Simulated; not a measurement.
# BN (F-43m):Mg_B-H (0), local modes and isotope shifts

Which modes are local to Mg_B-H in BN (F-43m), and how do they shift with mass?

Method: plane-wave PAW DFT, r2SCAN; finite-displacement force constants among the atoms nearest to a defect, the others at rest.

## (1) Set-up

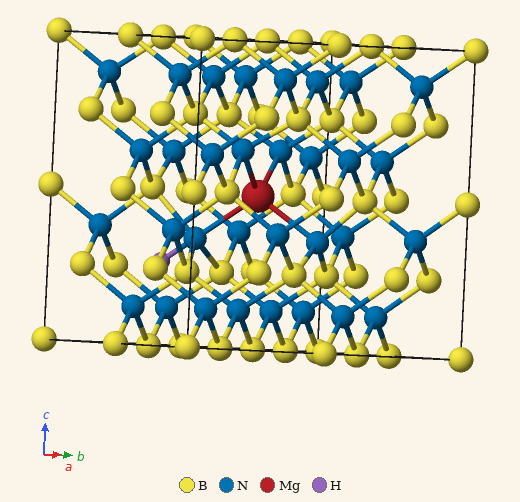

Start, viewed slightly off an axis; boron yellow, nitrogen blue, magnesium red, hydrogen purple. Bonds to atoms that aren't drawn are left out. Some periodic images of atoms are drawn too.

The cell holds 65 atoms: 31 B, 32 N, 1 Mg and 1 H. Its edges and angles: a = 7.219 Å, b = 7.219 Å, c = 7.219 Å, α = 90.0°, β = 90.0°, γ = 90.0°. It derives from BN (space group F-43m). Nearest the centre at fractional (0.500, 0.500, 0.500): Mg57 at 0.05 Å, N53 at 1.80 Å, N31 at 1.80 Å, N46 at 1.81 Å, N8 at 1.87 Å, B60 at 2.58 Å, B58 at 2.58 Å, B50 at 2.58 Å.

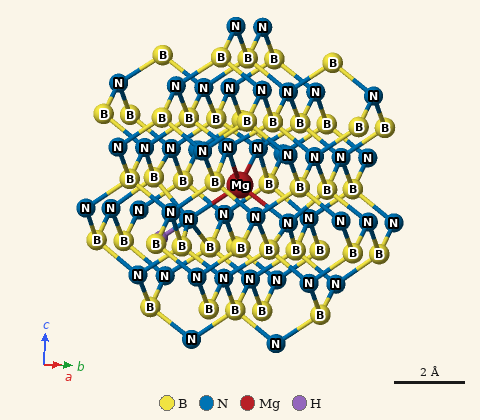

The atoms within 5 Å of the centre.

As a file:

```xyz
65
Lattice="7.2195 0.0000 0.0000 0.0000 0.0000 -7.2195 0.0000 7.2195 0.0000" Properties=species:S:1:pos:R:3 pbc="T T T"
B     0.0076    0.0104   -0.0012
B    -0.0283    1.8175   -1.8083
B     1.8147    1.8175    0.0347
B     1.8147   -0.0255   -1.8083
N     0.8792    2.7362   -0.8728
N     0.8792    0.8819   -2.7270
N     2.7334    0.8819   -0.8728
N     2.5315    2.5342   -2.5250
B    -0.0060    3.6302    0.0125
B     0.0039    5.4359   -1.8000
B     1.8065    5.4359    0.0025
B     1.7551    3.6846   -1.7486
N     0.9108    6.3303   -0.9043
N     0.9063    4.5318   -2.7088
N     2.7153    4.5318   -0.8998
N     2.7190    6.3268   -2.7125
B    -0.0060   -0.0033   -3.6210
B     0.0039    1.8092   -5.4267
B     1.7551    1.7578   -3.6754
B     1.8065    0.0067   -5.4267
N     0.9063    2.7180   -4.5226
N     0.9108    0.9135   -6.3211
N     2.7153    0.9090   -4.5226
N     2.7190    2.7217   -6.3176
B     0.0004    3.6211   -3.6119
B    -0.0043    5.4263   -5.4171
B     1.7904    5.4515   -3.6529
B     1.7904    3.6621   -5.4423
N     0.8827    6.3497   -4.5183
N     0.8827    4.5274   -6.3405
N     2.5719    4.6542   -4.6451
N     2.7119    6.3469   -6.3377
B     3.6274   -0.0033    0.0125
B     3.6818    1.7578   -1.7486
B     5.4332    1.8092    0.0025
B     5.4332    0.0067   -1.8000
N     4.5291    2.7180   -0.8998
N     4.5291    0.9090   -2.7088
N     6.3275    0.9135   -0.9043
N     6.3241    2.7217   -2.7125
B     3.6184    3.6211    0.0060
B     3.6594    5.4515   -1.7840
B     5.4236    5.4263    0.0107
B     5.4487    3.6621   -1.7840
N     4.5247    6.3497   -0.8762
N     4.6515    4.6542   -2.5654
N     6.3469    4.5274   -0.8762
N     6.3441    6.3469   -2.7054
B     3.6184    0.0032   -3.6119
B     3.6594    1.7932   -5.4423
B     5.4487    1.7932   -3.6529
B     5.4236   -0.0016   -5.4171
N     4.6515    2.5746   -4.6451
N     4.5247    0.8854   -6.3405
N     6.3469    0.8854   -4.5183
N     6.3441    2.7146   -6.3377
Mg    3.5851    3.5879   -3.5787
B     3.5829    5.4383   -5.4291
B     5.4355    5.4383   -3.5764
B     5.4355    3.5856   -5.4291
N     4.5149    6.3257   -4.5084
N     4.5149    4.5176   -6.3165
N     6.3229    4.5176   -4.5084
N     6.3240    6.3267   -6.3175
H     1.9636    1.9663   -1.9572
```

The cell's shortest repeat is 7.2 Å.

## (2) Vibrational modes, charge 0

Displacing only the atoms next to the defect is far cheaper than the whole cell and serves for modes that stay there; each atom costs up to six self-consistent solves.

The 8 atoms nearest to the defect's light atom are displaced in turn, the others stay at rest.

Input file phon.q0/input.yaml:

```yaml
crystal:
  lattice:
    - [7.21946078, 0.0, 0.0]
    - [0.0, 0.0, -7.21946078]
    - [0.0, 7.21946078, 0.0]
  atoms:
    - { symbol: B, position: [0.0010581287, 0.00016359271, 0.00143672653] }
    - { symbol: B, position: [-0.00391660113, 0.25047349075, 0.25174359093] }
    - { symbol: B, position: [0.25136599626, -0.0048087192, 0.25174399211] }
    - { symbol: B, position: [0.25136577367, 0.25047358188, -0.00353881975] }
    - { symbol: "N", position: [0.12178495716, 0.12089365662, 0.3789981681] }
    - { symbol: "N", position: [0.12178512938, 0.37773007852, 0.12216280099] }
    - { symbol: "N", position: [0.37862092034, 0.12089355671, 0.12216264509] }
    - { symbol: "N", position: [0.35064931163, 0.34975328291, 0.35102637112] }
    - { symbol: B, position: [-0.00083318429, -0.00172491942, 0.50282915828] }
    - { symbol: B, position: [0.00054342178, 0.24932840746, 0.75295048589] }
    - { symbol: B, position: [0.25022251597, -0.00034968806, 0.75295010892] }
    - { symbol: B, position: [0.24310049081, 0.24220610218, 0.51036590205] }
    - { symbol: "N", position: [0.12615909758, 0.12526503322, 0.87683298374] }
    - { symbol: "N", position: [0.12553530731, 0.37521323524, 0.62771987986] }
    - { symbol: "N", position: [0.37610848288, 0.12464026985, 0.62771954033] }
    - { symbol: "N", position: [0.37661471568, 0.37572113648, 0.87635119855] }
    - { symbol: B, position: [-0.00083354158, 0.50155813685, -0.00045603689] }
    - { symbol: B, position: [0.00054284484, 0.75167871792, 0.25060137675] }
    - { symbol: B, position: [0.24309988204, 0.50909598469, 0.24347822022] }
    - { symbol: B, position: [0.25022270039, 0.75167884449, 0.00092128325] }
    - { symbol: "N", position: [0.12553493363, 0.62644799729, 0.37648752949] }
    - { symbol: "N", position: [0.12615927802, 0.87555976586, 0.12653817063] }
    - { symbol: "N", position: [0.37610905332, 0.6264480395, 0.12591390367] }
    - { symbol: "N", position: [0.3766147265, 0.87507954091, 0.37699326163] }
    - { symbol: B, position: [6.19014e-05, 0.50030606315, 0.50157933011] }
    - { symbol: B, position: [-0.00059417247, 0.75035290551, 0.75162395008] }
    - { symbol: B, position: [0.24799871817, 0.5059829391, 0.75510842543] }
    - { symbol: B, position: [0.2479985819, 0.75383835825, 0.50725523118] }
    - { symbol: "N", position: [0.12226455164, 0.6258447132, 0.879519766] }
    - { symbol: "N", position: [0.12226414191, 0.87825123453, 0.62711653766] }
    - { symbol: "N", position: [0.3562388811, 0.64340853276, 0.64468065655] }
    - { symbol: "N", position: [0.37563063783, 0.8778607825, 0.87913101123] }
    - { symbol: B, position: [0.50245123067, -0.00172541425, -0.0004560395] }
    - { symbol: B, position: [0.50998884746, 0.24220593682, 0.24347876015] }
    - { symbol: B, position: [0.75257231512, -0.00035028077, 0.25060137018] }
    - { symbol: B, position: [0.75257262208, 0.24932841716, 0.00092133711] }
    - { symbol: "N", position: [0.62734140415, 0.12464014216, 0.37648743862] }
    - { symbol: "N", position: [0.62734182248, 0.37521366072, 0.12591417486] }
    - { symbol: "N", position: [0.87645409091, 0.12526481538, 0.12653779031] }
    - { symbol: "N", position: [0.8759734203, 0.37572131286, 0.37699348501] }
    - { symbol: B, position: [0.50120052396, -0.00083264176, 0.50157921634] }
    - { symbol: B, position: [0.50687647147, 0.24710625877, 0.75510773038] }
    - { symbol: B, position: [0.75124632488, -0.0014873852, 0.75162444477] }
    - { symbol: B, position: [0.75473013052, 0.24710623182, 0.50725506082] }
    - { symbol: "N", position: [0.62673861112, 0.1213723627, 0.87951993923] }
    - { symbol: "N", position: [0.64430099953, 0.35534693351, 0.64467897849] }
    - { symbol: "N", position: [0.87914256984, 0.12137211403, 0.62711683581] }
    - { symbol: "N", position: [0.87875314799, 0.37473519583, 0.87913087604] }
    - { symbol: B, position: [0.50120048561, 0.50030580472, 0.00044041613] }
    - { symbol: B, position: [0.50687696783, 0.7538378846, 0.24837765924] }
    - { symbol: B, position: [0.75473036849, 0.50598318179, 0.24837783399] }
    - { symbol: B, position: [0.75124544486, 0.75035242988, -0.00021545634] }
    - { symbol: "N", position: [0.64430252406, 0.64340850084, 0.35661833875] }
    - { symbol: "N", position: [0.62673790781, 0.87825112943, 0.12264255054] }
    - { symbol: "N", position: [0.87914235232, 0.62584433561, 0.12264275716] }
    - { symbol: "N", position: [0.87875293351, 0.87786052951, 0.37600965343] }
    - { symbol: Mg, position: [0.49659457028, 0.49570569208, 0.49697448669] }
    - { symbol: B, position: [0.49627752949, 0.75200844848, 0.75328064601] }
    - { symbol: B, position: [0.75290183309, 0.49538371721, 0.75328004432] }
    - { symbol: B, position: [0.75290233527, 0.7520084743, 0.49665658066] }
    - { symbol: "N", position: [0.62537367183, 0.62447909842, 0.87619430598] }
    - { symbol: "N", position: [0.62537442886, 0.87492000446, 0.62575346752] }
    - { symbol: "N", position: [0.8758154523, 0.62447956269, 0.62575313198] }
    - { symbol: "N", position: [0.87596569759, 0.87507135269, 0.87634471254] }
    - { symbol: H, position: [0.27199160601, 0.27110132977, 0.27236561866] }
  host:
    repeats: [2, 2, 2]
    atoms:
      - { symbol: B, position: [0.0, 0.0, 0.0] }
      - { symbol: B, position: [0.0, 0.5, 0.5] }
      # ... 6 more atoms of the perfect host
basis:
  ecutwfc: 500
  xc_grid: 2
hamiltonian:
  xc: r2scan
kpoints:
  mp_grid: { grid: [1, 1, 1] }
scf:
  occupations: { method: fermi_dirac, width: 0.01 }
  max_iter: 100
output: {}
checkpoint:
  read: "../q0.relax_smeared.run"
  write: "../phon.q0.run"
  compress: false
  write_wavefunctions: false
  write_every: 100000
phonons:
  supercell: [1, 1, 1]
  displaced_sites: [4, 5, 6, 7, 11, 18, 33, 64]
```

Launch:

```console
> dft run input.yaml --threads 4 --pin off --max-ram 8478MiB --backend cpu --events-out ev --progress --plain --runs-dir out
```

Numbers of over 12 decimals in the logs are rounded to 6 here.

The program printed:

```text
[... repeated set-up lines and file paths are left out, and long positions are rounded to six places ...]
Warning: the atoms were moved onto the symmetric positions of the space group found under crystal.symmetry.tolerance 1.0e-5 (fractional; [...]
Warning: basis.xc_grid 2: finite-displacement phonons take 5 at the least, and a number is run as typed, so the frequencies can be off [figures from the program's tests cut]
Warning: checkpoint.read: the run can stay near the saved state's solution: 26 site(s) moved relative to the saved geometry (max |Δs| = 3.843e-6 fractional); [...]
Engine: dft, aarch64-unknown-linux-gnu
Pseudopotentials: kind: paw
Pseudopotential: B, paw, valence charge 3, recommended cutoff 500 eV (meta_gga), B.paw
Pseudopotential: N, paw, valence charge 5, recommended cutoff 500 eV (meta_gga), N.paw
Pseudopotential: Mg, paw, valence charge 10, recommended cutoff 500 eV (meta_gga), Mg.paw
Pseudopotential: H, paw, valence charge 1, recommended cutoff 500 eV (meta_gga), H.paw
Functional definition: r2SCAN
  parameter k0 = 0.174
  parameter k1 = 0.065
  parameter a1 = 4.9479
  exchange = r2scan_x(k0 = k0, k1 = k1, a1 = a1)
  correlation = r2scan_c
Crystal: 65 atoms, lattice volume = 376.283 Å³
Basis set: ecut = 500 eV, 9627 PW (Γ), exchange–correlation on 108×108×108 points (8 copies of the dense FFT grid, shifted against one another)
Bands: 197, of which v1, the nominal top of the filled ones, is band 132 counted from 1 (131 counted from 0)
Symmetry: 6 space group operations
k-points: 1
Non-local potential: B, projectors of the file, l = 0: 2, l = 1: 2, l = 2: 1
Non-local potential: N, projectors of the file, l = 0: 2, l = 1: 2, l = 2: 1
Non-local potential: Mg, projectors of the file, l = 0: 3, l = 1: 2, l = 2: 1
Non-local potential: H, projectors of the file, l = 0: 2, l = 1: 1
PAW form: soft (Blöchl's): semilocal exchange-correlation on the pseudo side does not see the compensation charge
PAW frozen core: B, regenerated for the run's functional (the file was generated under x = pbe(κ = 0.804, μ = 0.219515), c = pbe(β = 0.066725))
PAW frozen core: N, regenerated for the run's functional (the file was generated under x = pbe(κ = 0.804, μ = 0.219515), c = pbe(β = 0.066725))
PAW frozen core: Mg, regenerated for the run's functional (the file was generated under x = pbe(κ = 0.804, μ = 0.219515), c = pbe(β = 0.066725))
PAW one-centre angular grid: B, 302 points (default); XC on 160 Gauss nodes
PAW one-centre angular grid: N, 302 points (default); XC on 160 Gauss nodes
PAW one-centre angular grid: Mg, 302 points (default); XC on 224 Gauss nodes
PAW one-centre angular grid: H, 302 points (default); XC on 160 Gauss nodes
Initial density: read from a saved state, or passed on in memory by an earlier SCF of this step, an earlier step, the calling program or the single point that the run made first, carried with its atoms to this geometry
Initial wavefunctions: pseudopotential atomic-orbital guess
Functional: x = r2scan, c = r2scan; τ floored in thin density (d = 2e-4 eV/Å³)
iter 1 solved again at ethr=1.56e-8 eV; its pass at ethr=3.10e-3 eV (dr2=4.11e-5 eV) is discarded
SCF iter   1: F=—  HF=-19183.988442 eV  |F-HF|=—  |Δ(HF+E_count)|=         —  Δρ=1.76e-6  dr2=6.09e-9  dr2_τ=8.69e-8  ethr=1.56e-8  ⟨swp⟩=11.0  Hψ=1718  notcnv=0
preconditioner: auto → Resta (q_TF=auto, 2.572 Å⁻¹)  ε∞=3.6  [insulator: Δε(μ)=4.476 eV  Ē_g=18.991 eV  σ=0.010 eV  W_gap=1.00  n_scr=92 (ndim 8)  ℏωp=30.6 eV  f_vac=0.000  D(μ)=0.00/eV (n_scr^D=0)  ε∞_Penn≈3.6]
SCF iter   2: F=—  HF=-19183.989318 eV  |F-HF|=—  |Δ(HF+E_count)|=   8.76e-4  Δρ=9.74e-7  dr2=1.92e-9  dr2_τ=1.84e-10  ethr=2.31e-12  ⟨swp⟩=4.0  Hψ=503  notcnv=0
SCF iter   3: F=—  HF=-19183.989318 eV  |F-HF|=—  |Δ(HF+E_count)|=   1.15e-9  Δρ=3.18e-7  dr2=2.66e-10  dr2_τ=9.78e-11  ethr=1.00e-12  ⟨swp⟩=2.0  Hψ=329  notcnv=0
[...]
SCF 4 converged in 4 iterations: F = -19183.989260 eV  dr2 = 6.79e-13
[...]
SCF 5 converged in 7 iterations: F = -19183.989177 eV  dr2 = 3.46e-12
[...]
SCF 6 converged in 4 iterations: F = -19183.989178 eV  dr2 = 1.50e-12
Symmetry: 1 space group operations
[...]
SCF 7 converged in 7 iterations: F = -19183.989196 eV  dr2 = 1.34e-12
[...]
SCF 8 converged in 4 iterations: F = -19183.989196 eV  dr2 = 2.65e-12
[...]
SCF 9 converged in 7 iterations: F = -19183.989203 eV  dr2 = 2.44e-12
[...]
SCF 10 converged in 4 iterations: F = -19183.989204 eV  dr2 = 1.82e-12
[...]
SCF 11 converged in 7 iterations: F = -19183.989217 eV  dr2 = 2.37e-12
[...]
SCF 12 converged in 4 iterations: F = -19183.989214 eV  dr2 = 2.44e-12
[...]
SCF 13 converged in 7 iterations: F = -19183.989208 eV  dr2 = 2.59e-12
[...]
SCF 14 converged in 4 iterations: F = -19183.989209 eV  dr2 = 1.56e-12
SCF converged after 2 iterations
Free energy (F): -19183.989318 eV
Harris-Foulkes:  -19183.989318 eV  (|F-HF|=7.28e-12)
Internal energy: -19183.989318 eV  (E = F + TS)
E sigma→0 (E₀):  -19183.989318 eV
Fermi energy:    13.911669 eV
--- Per-component energies (eV) ---
  E_band       = 482.451085
  E_kinetic    = 6056.183020
  E_local      = -7074.826806  (includes V_loc(G=0)·N_el)
  E_nonlocal   = 1880.857520
  E_hartree    = 2148.227866
  E_xc         = -2974.023950
  E_vxc        = -4121.060745  (∫ρ·V_xc dr)
  E_paw        = -6922.393956  (= ΣΔE_a)
  E_vpaw       = -781.344625  (= ΣTr[D̂ρ^β])
  E_aug_tail   = 0.000078  (compensation charges beyond the density's cutoff)
  E_vtau       = 226.186889  (kinetic-family band-sum trace: ∫τ·v_τ [+ j·A + Jᵃ·Aᵃ] dr)
  E_ewald      = -12296.469112
  E_core_change = -1.543979  (= ΣΔE_core)
  E_smearing   = -0.000000  (= −TS)
  E_closure    = 0.000000  (closes the sum)
  Σ components = -19183.989318   (vs F -19183.989318, Δ=0.00e0)
--- Forces (eV/Å), atoms counted from 1 ---
  atom   1  B      0.00018260     0.00018260    -0.00018260
  atom   2  B     -0.00032977    -0.00012346     0.00012346
  [... 5 atoms left out ...]
  atom   8  N     -0.00022148    -0.00022148     0.00022148
  [... 19 atoms left out ...]
  atom  28  B      0.00019129    -0.00009639     0.00007855
  [... 2 atoms left out ...]
  atom  31  N      0.00048765     0.00011965    -0.00011965
  [... 14 atoms left out ...]
  atom  46  N      0.00011965     0.00011965    -0.00048765
  [... 3 atoms left out ...]
  atom  50  B     -0.00009639     0.00019129     0.00007855
  [... 2 atoms left out ...]
  atom  53  N      0.00011965     0.00048765    -0.00011965
  [... 3 atoms left out ...]
  atom  57  Mg     0.00048341     0.00048341    -0.00048341
  atom  58  B     -0.00005437    -0.00005455     0.00005455
  atom  59  B     -0.00005455    -0.00005455     0.00005437
  atom  60  B     -0.00005455    -0.00005437     0.00005455
  [... 5 atoms left out ...]
  max |Σ_I F_I| component: 7.12e-3 eV/Å
--- Band table (eV) ---
  k-point 0: bands = ["-63.7945", "-29.0051", "-28.9284", "-28.9284", [... 189 left out ...] "24.6324", "24.7584", "24.8008", "24.8008"]
--- Phonons: 12 displaced members + reference (amplitude 0.0025 Å, Σ member SCF iterations 66) ---
  symmetry images taken by strict's conditions (phonons.symmetry_images: auto; settled by no image being taken that strict refuses)
  force constants formed among 8 of 65 sites (N 4, N 5, N 6, N 7, B 11, B 18, B 33, H 64); the other 57 at rest. The modes move the named sites alone.
  the frequencies, the zero-point energy and the sums are of the block with the acoustic sum rule laid on its rows. Row sums over every site: 4.2e-2 eV/Å² at the most
  transpose residual: 5.2e-4 eV/Å²
  largest component of a force at the reference: 5.4e-4 eV/Å on a named site, 7.4e-4 eV/Å on a site at rest
  frequencies among the named sites at Γ of the cell (cm⁻¹): 604.42 604.42 668.16 668.16 686.28 743.28 769.91 769.91 816.80 816.80 820.31 877.00 877.00 921.15 939.69 955.35 955.35 1016.19 1035.14 1035.14 1100.86 1239.83 1239.83 3707.90
  unstable modes among the named sites: 0
  frequencies as built, with no sum rule (cm⁻¹): 604.37 604.37 668.26 668.26 686.32 743.63 770.23 770.23 816.89 816.89 820.57 877.26 877.26 921.17 939.82 955.47 955.47 1016.25 1035.21 1035.21 1100.96 1239.77 1239.77 3707.92
  zero-point energy: 1.479683 eV/cell   skipped modes (ω ≤ 0): 0
  not written: the harmonic force-constant file, the file of eigenvectors (these modes' are written with the force constants), the density of states and the dispersion, which are of every site
```

Elapsed: 46 s, on 4 threads of Arm Neoverse V1, shared host; peak memory 0.72 GiB; 2.9 min of CPU time.

Frequencies (cm⁻¹): 604, 604, 668, 668, 686, 743, 770, 770, 817, 817, 820, 877, 877, 921, 940, 955, 955, 1016, 1035, 1035, 1101, 1240, 1240, 3708.

The highest modes, neighbours within 0.3 cm⁻¹ together, with the atoms that hold the largest share of the mass-weighted motion:

```tsv
mode (cm⁻¹)	modes	mostly on	share
3708	1	H65	0.94
1240	2	H65	0.61
1101	1	4 N atoms	0.71
1035	2	3 B atoms	0.73
1016	1	3 B atoms	0.61
955	2	3 N atoms	0.61
940	1	3 B atoms	0.81
921	1	3 B atoms	0.72
```

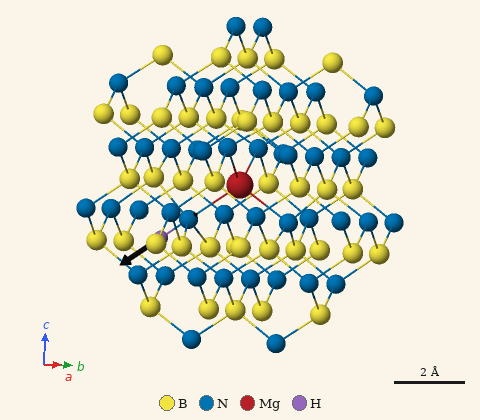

Displacements in the mode at 3708 cm⁻¹; arrows are exaggerated.

The same force constants with one atom's mass changed (harmonic; one of equivalent atoms and modes; a selection: the three modes with most weight on each atom were tried, and rows pass where the shift fits the atom's share). 0.113 u is the muon, whose zero-point motion makes the harmonic value poor.

```tsv
atom	mass (u)	new mass (u)	mode (cm⁻¹)	with the new mass (cm⁻¹)	old over new
H65	1.008	0.113	3708	10769	0.344
H65	1.008	2.014	3708	2705	1.371
H65	1.008	2.014	1240	1079	1.149
H65	1.008	3.016	3708	2280	1.626
N6	14.007	15.000	955	942	1.014
N6	14.007	15.000	877	865	1.014
N6	14.007	15.000	770	762	1.010
N8	14.007	15.000	686	678	1.012
N8	14.007	15.000	604	593	1.020
```

## (3) Outcome

```
atoms displaced      : 8
highest modes        : 3708, 1240 (2 modes), 1101, 1035 (2 modes) cm⁻¹
highest mode lies on : H65, share 0.94
```

The highest mode among the displaced atoms lies at 3708 cm⁻¹, with a share of 0.94 on H65. More than 3 % above the host's highest zone-centre mode (1274 cm⁻¹, from a linear-response run of the host's unit cell, which may be at another functional or a lower cutoff, so it is good to some per cent) lie 3708 cm⁻¹ (H65). A mode above the host's spectrum can't spread into the crystal, and holding atoms can only lower the highest mode, so that one is local unless the host has higher modes off the zone centre. In the relaxed cell the nearest neighbours of H65 are N8 at 0.98 Å, N6 at 1.72 Å and N7 at 1.72 Å. Deuterium moves the 3708 cm⁻¹ mode to 2705 cm⁻¹, a ratio of 1.371 against √2 = 1.414 for a hydrogen on a fixed wall. These values are harmonic: anharmonicity lowers a free stretch of hydrogen by some per cent, and for hydrogen in a short hydrogen bond or a bridge it is much larger. Limits: harmonic modes at zero temperature, the far atoms held, one cell of 65 atoms sampled at the zone centre, and r2SCAN's own bond lengths, which move frequencies by a few per cent. The run warns that the grid of the exchange–correlation energy is coarse for finite displacements.

[Logs are printed without paths, hosts, clocks, repeated set-up lines and the standing remarks that a program may print on its own settings, such as how far it seeks lower states.]

[Hosts, paths, dates, database ids (printed as entryN), source tags and the programs' standing remarks are cut or masked in the printed files.]

[For some hosts the program warned that the k-mesh of the response run may be too coarse for force constants and the static dielectric constant; such warnings are not shown here.]
